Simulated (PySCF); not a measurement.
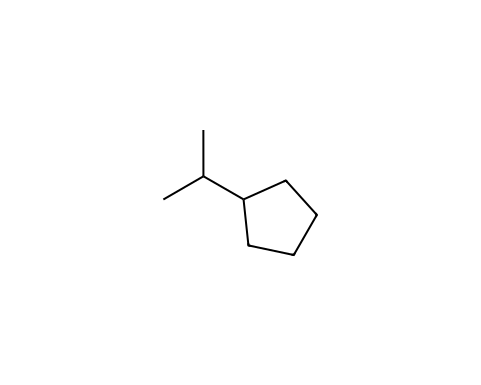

Simulated data, not a measurement (program: PySCF).

A structural formula.

> Transcribe the drawing into SMILES.

CC(C)C1CCCC1

> What is the molecular formula?

C8H16.

Run time: the PBE0-D3(BJ)/def2-SVP geometry optimisation behind this (24 atoms in its input) needed 94 s (wall time) on one thread (processor not recorded).
